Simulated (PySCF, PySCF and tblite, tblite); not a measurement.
# C7H8: telling isomers apart by computed NMR

Can the signals of one isomer of C7H8 be assigned among several candidates?

Computed with tblite 0.8.0 (tight binding) and PySCF 2.14.0 (DFT, with response routines of our own); each step states its level. Atoms count from 0 throughout.

### 1 The starting structure

15 atoms, charge 0, multiplicity 1; geometry from: MMFF94s geometry. This is the first candidate.

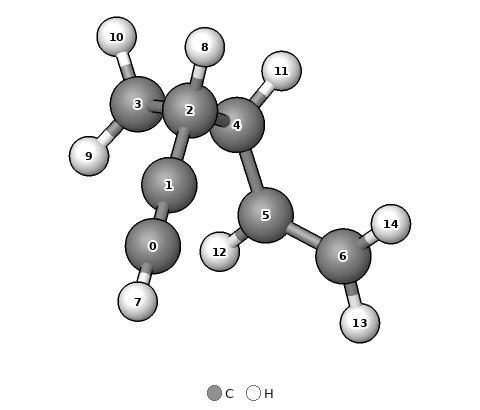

The starting geometry (carbon grey, hydrogen white), atoms numbered.

### 2 GFN2-xTB relaxation, isomer A, conformer 1

Job settings and geometry (Å):

```
{"job": {"xc": "GFN2-xTB", "basis": "xTB", "kind": "relax"}, "charge": 0, "multiplicity": 1}
C     -1.812600     0.995900    -1.744200
C     -1.372700     0.124800    -1.072100
C     -0.820900    -0.938900    -0.248500
C     -0.913600    -0.787100     1.236400
C      0.427700    -0.746800     0.571600
C      1.161800     0.522200     0.547600
C      2.082200     0.881600    -0.365000
H     -2.213000     1.786000    -2.342000
H     -0.981700    -1.936900    -0.650500
H     -1.334700     0.116500     1.661000
H     -1.158400    -1.682300     1.819200
H      1.060600    -1.621600     0.688400
H      0.949700     1.225300     1.366000
H      2.589600     1.836500    -0.302700
H      2.331600     0.232900    -1.187100
```

On the command line:

```
> OMP_NUM_THREADS=1 python ens_run.py task.json out
```

This one command runs the whole study; its stages follow in the order run.

The program printed:

```text
step      E/eV     max force
  0    -515.12654    2.330
  1    -515.04353    5.605
  2    -515.19135    0.675
  3    -515.19498    0.806
  4    -515.20194    0.181
  5    -515.20523    0.170
  6    -515.20857    0.255
  7    -515.21039    0.138
  8    -515.21169    0.107
  9    -515.21279    0.100
 10    -515.21377    0.103
 11    -515.21458    0.070
 12    -515.21533    0.068
 13    -515.21612    0.087
 14    -515.21694    0.092
 15    -515.21775    0.097
 16    -515.21858    0.102
 17    -515.21952    0.108
 18    -515.22060    0.127
 19    -515.22170    0.088
 20    -515.22275    0.090
 21    -515.22382    0.097
 22    -515.22507    0.116
 23    -515.22657    0.138
 24    -515.22811    0.106
 25    -515.22949    0.104
 26    -515.23078    0.143
 27    -515.23225    0.152
 28    -515.23394    0.165
 29    -515.23559    0.116
 30    -515.23696    0.096
 31    -515.23817    0.115
 32    -515.23950    0.150
 33    -515.24103    0.168
 34    -515.24257    0.125
 35    -515.24341    0.139
 36    -515.24467    0.105
 37    -515.24567    0.093
 38    -515.25020    0.155
 39    -515.25320    0.191
 40    -515.25762    0.158
 41    -515.26040    0.111
 42    -515.26287    0.150
 43    -515.26431    0.151
 44    -515.26724    0.156
 45    -515.27053    0.152
 46    -515.27248    0.121
 47    -515.27475    0.120
 48    -515.27714    0.104
 49    -515.27910    0.094
 50    -515.28009    0.094
 51    -515.28104    0.092
 52    -515.28233    0.101
 53    -515.28442    0.085
 54    -515.28561    0.100
 55    -515.28838    0.106
 56    -515.29124    0.134
 57    -515.29546    0.191
 58    -515.29945    0.295
 59    -515.29438    0.447
 60    -515.30601    0.236
 61    -515.30925    0.120
 62    -515.31660    0.191
 63    -515.31936    0.179
 64    -515.32125    0.235
 65    -515.32397    0.370
 66    -515.32588    0.159
 67    -515.32735    0.182
 68    -515.32908    0.150
 69    -515.33031    0.077
 70    -515.33115    0.098
 71    -515.33201    0.103
 72    -515.33268    0.085
 73    -515.33315    0.071
 74    -515.33372    0.064
 75    -515.33456    0.076
 76    -515.33544    0.098
 77    -515.33598    0.052
 78    -515.33621    0.036
 79    -515.33621    0.036
 80    -515.33628    0.034
 81    -515.33650    0.046
 82    -515.33654    0.104
 83    -515.33662    0.036
 84    -515.33666    0.029
 85    -515.33669    0.013
 86    -515.33671    0.012
 87    -515.33673    0.012
 88    -515.33675    0.013
 89    -515.33676    0.010
 90    -515.33678    0.011
 91    -515.33680    0.012
 92    -515.33682    0.011
 93    -515.33683    0.009
 94    -515.33684    0.008
 95    -515.33685    0.009
 96    -515.33686    0.010
 97    -515.33687    0.009
 98    -515.33687    0.007
 99    -515.33688    0.005
100    -515.33688    0.006
101    -515.33689    0.006
102    -515.33689    0.005
103    -515.33689    0.004
104    -515.33689    0.004
105    -515.33690    0.004
106    -515.33690    0.005
107    -515.33690    0.008
108    -515.33691    0.009
109    -515.33691    0.006
110    -515.33691    0.006
111    -515.33692    0.007
112    -515.33692    0.006
113    -515.33692    0.006
114    -515.33693    0.005
115    -515.33693    0.004
```

Relaxing gained 0.210 eV and moved the atoms by 0.59 Å on average (rms).

### 3 Shieldings, isomer A, conformer 1: B3LYP/pcSseg-1 in water

Job settings and geometry (Å):

```
{"job": {"xc": "B3LYP", "basis": "pcSseg-1", "solvent": "water", "kind": "nmr", "pop": true}, "charge": 0, "multiplicity": 1}
C     -2.173459     1.039304    -1.543844
C     -1.620139     0.147914    -0.965073
C     -0.966428    -0.908302    -0.262693
C     -0.773874    -0.797607     1.222598
C      0.423215    -0.691360     0.317732
C      1.093346     0.603987     0.147016
C      2.399034     0.744589    -0.010789
H     -2.659789     1.812270    -2.059034
H     -1.171230    -1.891780    -0.671602
H     -1.116952     0.106958     1.702464
H     -0.889864    -1.687032     1.823208
H      1.088823    -1.546161     0.281756
H      0.442515     1.468447     0.152120
H      2.856587     1.710799    -0.132887
H      3.063801    -0.104036    -0.022884
```

The program printed:

```text
coarse grid: 12568 points
cycle   1  E = -271.3023173691  dE =  1.013e+00  |g| = 4.515e-01  |ddm| = 3.700e+00
cycle   2  E = -271.3080050686  dE = -5.688e-03  |g| = 4.320e-01  |ddm| = 8.980e-01
cycle   3  E = -271.3569668659  dE = -4.896e-02  |g| = 5.428e-02  |ddm| = 4.176e-01
cycle   4  E = -271.3572161636  dE = -2.493e-04  |g| = 4.468e-02  |ddm| = 7.077e-02
cycle   5  E = -271.3577022508  dE = -4.861e-04  |g| = 7.954e-03  |ddm| = 3.626e-02
cycle   6  E = -271.3577158001  dE = -1.355e-05  |g| = 2.647e-03  |ddm| = 8.607e-03
cycle   7  E = -271.3577174798  dE = -1.680e-06  |g| = 5.792e-04  |ddm| = 2.447e-03
final grid: 121432 points
cycle   8  E = -271.4176882053  dE = -4.299e-05  |g| = 5.823e-03  |ddm| = 4.379e-02
cycle   9  E = -271.4176844462  dE =  3.759e-06  |g| = 6.989e-03  |ddm| = 1.241e-02
cycle  10  E = -271.4176968947  dE = -1.245e-05  |g| = 1.374e-03  |ddm| = 7.068e-03
cycle  11  E = -271.4176973531  dE = -4.584e-07  |g| = 2.862e-04  |ddm| = 1.206e-03
cycle  12  E = -271.4176973667  dE = -1.360e-08  |g| = 1.648e-04  |ddm| = 2.893e-04
cycle  13  E = -271.4176973732  dE = -6.451e-09  |g| = 3.205e-05  |ddm| = 1.280e-04
cycle  14  E = -271.4176973734  dE = -2.310e-10  |g| = 9.603e-06  |ddm| = 3.073e-05
converged SCF energy = -271.4176973734

GIAO shielding tensors (ppm)
atom      isotropic    diamagn.    paramagn.     s11        s22        s33       span
  0 C      111.944     257.654    -145.710     32.240     42.708    260.883    228.643
  1 C       91.177     256.730    -165.553    -15.349     -3.809    292.688    308.038
  2 C      172.184     254.933     -82.749    141.961    163.244    211.347     69.386
  3 C      161.970     252.816     -90.846    133.604    161.609    190.698     57.093
  4 C      154.096     249.236     -95.140    118.770    143.404    200.114     81.344
  5 C       31.732     253.335    -221.603    -91.025     41.084    145.137    236.161
  6 C       62.035     252.555    -190.519    -52.963     81.389    157.679    210.642
  7 H       30.292      34.377      -4.085     24.609     24.960     41.307     16.698
  8 H       29.903      28.572       1.331     22.445     27.688     39.576     17.131
  9 H       31.135      31.238      -0.102     26.160     29.220     38.027     11.867
 10 H       30.473      30.267       0.206     25.305     26.294     39.820     14.514
 11 H       30.006      32.310      -2.304     24.000     28.107     37.911     13.910
 12 H       25.849      32.405      -6.556     22.702     24.213     30.631      7.928
 13 H       26.406      29.351      -2.946     23.093     25.439     30.685      7.592
 14 H       26.192      30.877      -4.686     22.548     25.474     30.553      8.004
```

It took 25 s on 1 thread of INTEL XEON PLATINUM 8581C at 2.30GHz, shared host.

Key values: HOMO -6.80 eV, LUMO 0.04 eV; dipole 1.23 D.

The fields below are evaluated on a grid from the run's orbitals.

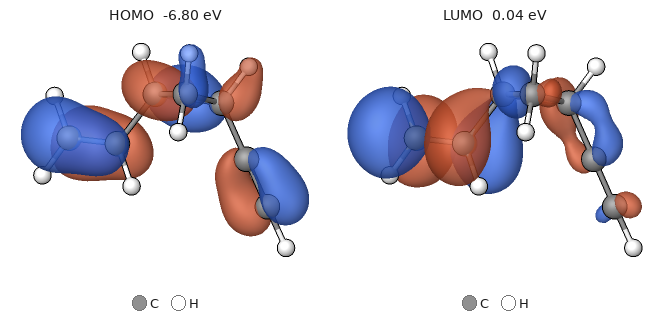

Frontier orbitals at B3LYP/pcSseg-1; each surface holds 70 % of the orbital's density, blue and red mark the sign.

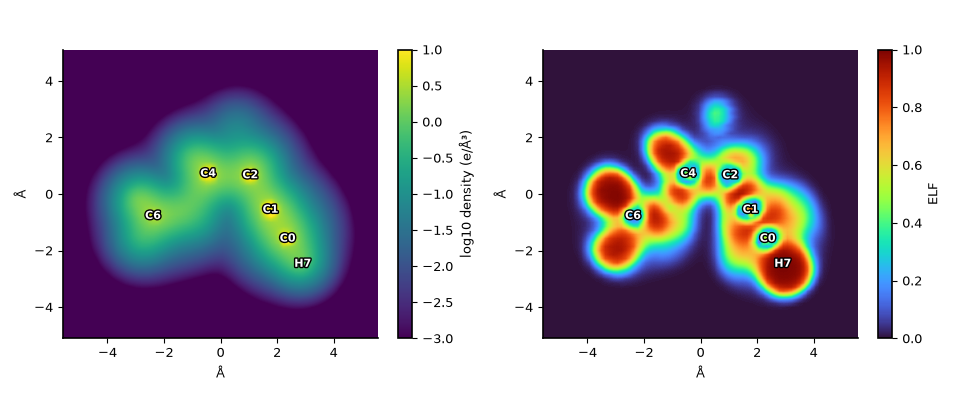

Density (left) and ELF (right) in a plane through or near 6 of the atoms.

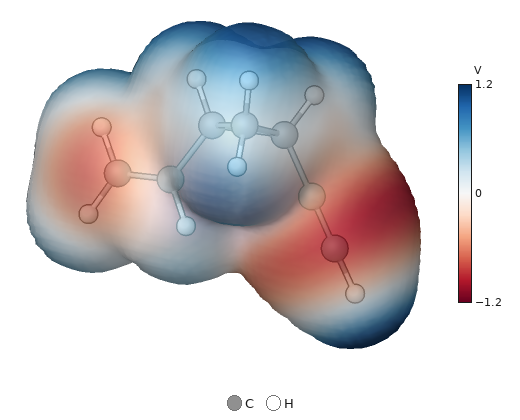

Electrostatic potential on the surface of density 0.002 e/bohr³; red is low, blue high. It runs from -1.04 V near C0 to 1.20 V near H7.

### 4 The ensemble, isomer A: properties at B3LYP/pcSseg-1 in water

Job settings and geometry (Å):

```
{"job": {"study": "conf", "smiles": "C#C[C@@H]1C[C@@H]1C=C", "search": {"seed": 5607, "n_embed": 60, "ff_keep": 14, "window": 2.5, "nmax": 6, "temps": [250, 298.15, 350], "t_ref": 298.15, "order": 0.001}, "level": {"nmr": {"xc": "B3LYP", "basis": "pcSseg-1", "solvent": "water"}}, "kind": "conf"}, "charge": 0, "multiplicity": 1}
C     -2.173459     1.039304    -1.543844
C     -1.620139     0.147914    -0.965073
C     -0.966428    -0.908302    -0.262693
C     -0.773874    -0.797607     1.222598
C      0.423215    -0.691360     0.317732
C      1.093346     0.603987     0.147016
C      2.399034     0.744589    -0.010789
H     -2.659789     1.812270    -2.059034
H     -1.171230    -1.891780    -0.671602
H     -1.116952     0.106958     1.702464
H     -0.889864    -1.687032     1.823208
H      1.088823    -1.546161     0.281756
H      0.442515     1.468447     0.152120
H      2.856587     1.710799    -0.132887
H      3.063801    -0.104036    -0.022884
```

The program printed:

```text
conformer  sym    E(xTB)   E(DFT)   G(298.15 K)  weight  dipole/D
    1     C1      0.000    0.000    0.000   1.0000    1.233

mean shielding (ppm) by class
class atoms           250 K   298.15 K      350 K
  0 C  0            111.944    111.944    111.944
  1 C  1             91.177     91.177     91.177
  2 C  2            172.184    172.184    172.184
  3 C  3             161.97     161.97     161.97
  4 C  4            154.096    154.096    154.096
  5 C  5             31.732     31.732     31.732
  6 C  6             62.035     62.035     62.035
  7 H  7             30.292     30.292     30.292
  8 H  8             29.903     29.903     29.903
  9 H  9             31.136     31.136     31.136
 10 H  10            30.473     30.473     30.473
 11 H  11            30.006     30.006     30.006
 12 H  12            25.849     25.849     25.849
 13 H  13            26.406     26.406     26.406
 14 H  14            26.192     26.192     26.192
```

The search (ETKDG and KDG, MMFF94s, GFN2-xTB) embedded 60 structures, kept 2 distinct ones after the force field and 1 after xTB; 1 was carried on (window 2.5 kcal/mol at the search's own energies). Energies: B3LYP/pcSseg-1 in water with D3(BJ).

The conformers at 298 K:

| no. | group | mirror pair | ΔE xTB | ΔE DFT | ΔG | weight (%) | μ (D) | C2–C4–C5–C6 (°) | A, B, C (GHz) |
| --- | --- | --- | --- | --- | --- | --- | --- | --- | --- |
| 1 | C1 | no | 0.00 | 0.00 | 0.00 | 100.0 | 1.23 | -146 | 4.34, 1.99, 1.51 |

Energies in kcal/mol. ΔG holds xTB vibrations and rotation, symmetry numbers and mirror pairs.

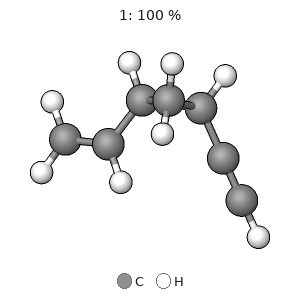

The one conformer.

Shifts against references run at the same level (¹³C TMS 182.9, ¹H TMS 31.81 ppm of shielding), by class of atoms, at 298 K:

```csv
atoms,environment,average
C5,alkene CH,151.1
C6,terminal =CH2 carbon,120.8
C1,alkyne carbon,91.7
C0,terminal alkyne carbon,70.9
C4,three-membered-ring carbon,28.8
C3,three-membered-ring carbon,20.9
C2,three-membered-ring carbon,10.7
H12,hydrogen on an alkene CH,5.96
H14,hydrogen on a terminal =CH2 carbon,5.62
H13,hydrogen on a terminal =CH2 carbon,5.40
H8,hydrogen on a three-membered-ring carbon,1.91
H11,hydrogen on a three-membered-ring carbon,1.80
H7,hydrogen on a terminal alkyne carbon,1.52
H10,hydrogen on a three-membered-ring carbon,1.34
H9,hydrogen on a three-membered-ring carbon,0.67
```

Effective distances for nuclear Overhauser effects, ⟨r⁻⁶⟩^(−1/6) over all pairs of two classes (Å): H9···H10 1.81; H13···H14 1.83; H12···H13 2.44; H11···H14 2.46; H8···H11 2.48; H10···H11 2.51; H8···H10 2.52; H9···H12 2.59.

### 5 GFN2-xTB relaxation, isomer B, conformer 1

Job settings and geometry (Å):

```
{"job": {"xc": "GFN2-xTB", "basis": "xTB", "kind": "relax"}, "charge": 0, "multiplicity": 1}
C      3.066400     0.818800    -0.572800
C      1.971600     0.304900    -0.572300
C      0.693200    -0.325600    -0.551800
C      0.420700    -1.418800     0.424400
C     -0.229600    -0.084300     0.634800
C     -1.677700     0.036000     0.401200
C     -2.283200     1.061000    -0.213800
H      4.023300     1.289100    -0.575600
H      0.225100    -0.431900    -1.530700
H      1.206000    -1.709200     1.126300
H     -0.184500    -2.264400     0.096100
H      0.142700     0.524400     1.446200
H     -2.297800    -0.770000     0.799200
H     -1.714800     1.895600    -0.608000
H     -3.365800     1.082300    -0.325100
```

The program printed:

```text
step      E/eV     max force
  0    -515.17071    1.401
  1    -515.18593    2.304
  2    -515.20381    1.497
  3    -515.21367    0.827
  4    -515.21940    0.138
  5    -515.22077    0.110
  6    -515.22262    0.107
  7    -515.22329    0.083
  8    -515.22406    0.081
  9    -515.22470    0.060
 10    -515.22512    0.058
 11    -515.22539    0.051
 12    -515.22567    0.047
 13    -515.22596    0.049
 14    -515.22618    0.034
 15    -515.22618    0.034
 16    -515.22626    0.063
 17    -515.22639    0.071
 18    -515.22649    0.050
 19    -515.22658    0.031
 20    -515.22670    0.023
 21    -515.22679    0.034
 22    -515.22696    0.038
 23    -515.22710    0.030
 24    -515.22722    0.031
 25    -515.22734    0.035
 26    -515.22748    0.034
 27    -515.22765    0.039
 28    -515.22783    0.033
 29    -515.22798    0.027
 30    -515.22809    0.023
 31    -515.22816    0.021
 32    -515.22822    0.017
 33    -515.22827    0.019
 34    -515.22833    0.017
 35    -515.22838    0.019
 36    -515.22844    0.018
 37    -515.22852    0.029
 38    -515.22864    0.039
 39    -515.22881    0.048
 40    -515.22901    0.054
 41    -515.22920    0.043
 42    -515.22940    0.041
 43    -515.22966    0.047
 44    -515.23003    0.062
 45    -515.23046    0.073
 46    -515.23088    0.055
 47    -515.23124    0.048
 48    -515.23158    0.047
 49    -515.23192    0.047
 50    -515.23221    0.052
 51    -515.23249    0.046
 52    -515.23282    0.045
 53    -515.23316    0.098
 54    -515.23352    0.079
 55    -515.23390    0.059
 56    -515.23446    0.048
 57    -515.23496    0.063
 58    -515.23638    0.119
 59    -515.23832    0.158
 60    -515.24108    0.152
 61    -515.23569    0.448
 62    -515.24581    0.236
 63    -515.24964    0.158
 64    -515.25483    0.279
 65    -515.26117    0.220
 66    -515.27504    0.277
 67    -515.28402    0.188
 68    -515.28378    0.544
 69    -515.29588    0.251
 70    -515.30159    0.171
 71    -515.30961    0.398
 72    -515.31698    0.257
 73    -515.32307    0.181
 74    -515.33197    0.177
 75    -515.33597    0.143
 76    -515.33809    0.129
 77    -515.33957    0.100
 78    -515.34099    0.102
 79    -515.34245    0.277
 80    -515.34368    0.108
 81    -515.34508    0.127
 82    -515.34663    0.093
 83    -515.34748    0.109
 84    -515.34827    0.055
 85    -515.34891    0.062
 86    -515.34973    0.072
 87    -515.35065    0.071
 88    -515.35147    0.076
 89    -515.35226    0.061
 90    -515.35271    0.041
 91    -515.35295    0.034
 92    -515.35312    0.032
 93    -515.35332    0.034
 94    -515.35352    0.033
 95    -515.35367    0.033
 96    -515.35375    0.032
 97    -515.35380    0.024
 98    -515.35385    0.020
 99    -515.35390    0.017
100    -515.35394    0.016
101    -515.35397    0.014
102    -515.35399    0.013
103    -515.35400    0.014
104    -515.35402    0.015
105    -515.35403    0.013
106    -515.35405    0.011
107    -515.35408    0.011
108    -515.35409    0.007
109    -515.35410    0.007
110    -515.35411    0.005
111    -515.35411    0.006
112    -515.35412    0.004
```

Gain 0.183 eV; displacement 0.65 Å root mean square.

GFN2-xTB relaxation, isomer B, conformer 2:

Job settings and geometry (Å):

```
{"job": {"xc": "GFN2-xTB", "basis": "xTB", "kind": "relax"}, "charge": 0, "multiplicity": 1}
C      3.298500    -0.266900     0.319500
C      2.098500    -0.077700     0.314900
C      0.694100     0.130600     0.336900
C      0.123300     1.269600    -0.503300
C     -0.102300    -0.163400    -0.916500
C     -1.434700    -0.786800    -0.833000
C     -2.444100    -0.485600    -0.011100
H      4.349000    -0.420800     0.321000
H      0.205500    -0.056600     1.288400
H      0.802400     1.861100    -1.083000
H     -0.699200     1.833300    -0.081800
H      0.458600    -0.494200    -1.792600
H     -1.602100    -1.602000    -1.522400
H     -2.372700     0.303500     0.726400
H     -3.379300    -1.035900    -0.053700
```

The program printed:

```text
step      E/eV     max force
  0    -515.24533    1.922
  1    -515.21399    4.276
  2    -515.28440    0.537
  3    -515.28902    0.519
  4    -515.29308    0.112
  5    -515.29518    0.127
  6    -515.29614    0.118
  7    -515.29684    0.071
  8    -515.29746    0.077
  9    -515.29820    0.081
 10    -515.29900    0.082
 11    -515.29982    0.091
 12    -515.30056    0.070
 13    -515.30119    0.067
 14    -515.30175    0.056
 15    -515.30229    0.070
 16    -515.30280    0.066
 17    -515.30323    0.055
 18    -515.30353    0.048
 19    -515.30371    0.033
 20    -515.30371    0.033
 21    -515.30379    0.024
 22    -515.30390    0.059
 23    -515.30390    0.110
 24    -515.30398    0.029
 25    -515.30402    0.024
 26    -515.30408    0.041
 27    -515.30412    0.019
 28    -515.30414    0.014
 29    -515.30418    0.028
 30    -515.30421    0.028
 31    -515.30423    0.014
 32    -515.30426    0.012
 33    -515.30429    0.031
 34    -515.30434    0.044
 35    -515.30439    0.038
 36    -515.30445    0.025
 37    -515.30453    0.032
 38    -515.30466    0.061
 39    -515.30483    0.079
 40    -515.30498    0.060
 41    -515.30507    0.030
 42    -515.30515    0.034
 43    -515.30524    0.055
 44    -515.30534    0.055
 45    -515.30541    0.029
 46    -515.30546    0.017
 47    -515.30550    0.030
 48    -515.30554    0.035
 49    -515.30558    0.024
 50    -515.30561    0.019
 51    -515.30564    0.015
 52    -515.30566    0.020
 53    -515.30567    0.015
 54    -515.30569    0.012
 55    -515.30572    0.019
 56    -515.30575    0.028
 57    -515.30577    0.025
 58    -515.30580    0.012
 59    -515.30582    0.009
 60    -515.30583    0.017
 61    -515.30584    0.016
 62    -515.30585    0.007
 63    -515.30586    0.006
 64    -515.30586    0.010
 65    -515.30587    0.011
 66    -515.30587    0.007
 67    -515.30587    0.004
```

The energy fell by 0.061 eV, and the atoms moved 0.08 Å (root mean square).

[end of part 1 of 3]

Hardware used for the timed runs behind this: one thread of Intel Xeon Platinum 8581C. The machines were shared with other jobs.
